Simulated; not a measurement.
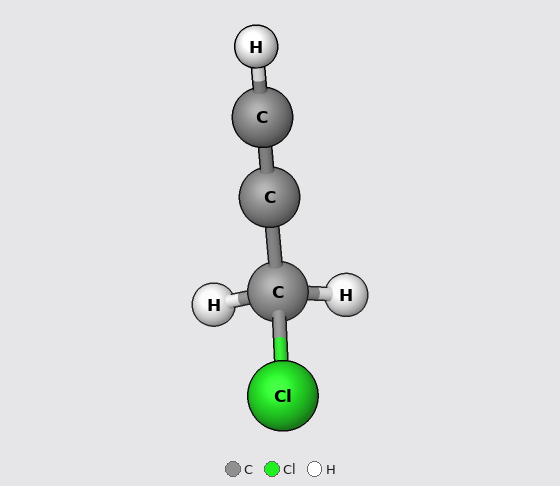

Computed geometry: PBE-D4/def2-SVP optimisation. No frequency run is at hand to confirm it as a minimum. Method: RKS PBE-D4/def2-SVP.

Computed properties:

The species is C3H3Cl.
- dipole moment: 1.61 D
- dispersion correction: −11.9 kJ/mol

The run behind this (7 atoms in its input) took 10 s of wall time on 2 threads of Arm Neoverse V1. The host was shared, and the program was a development build.
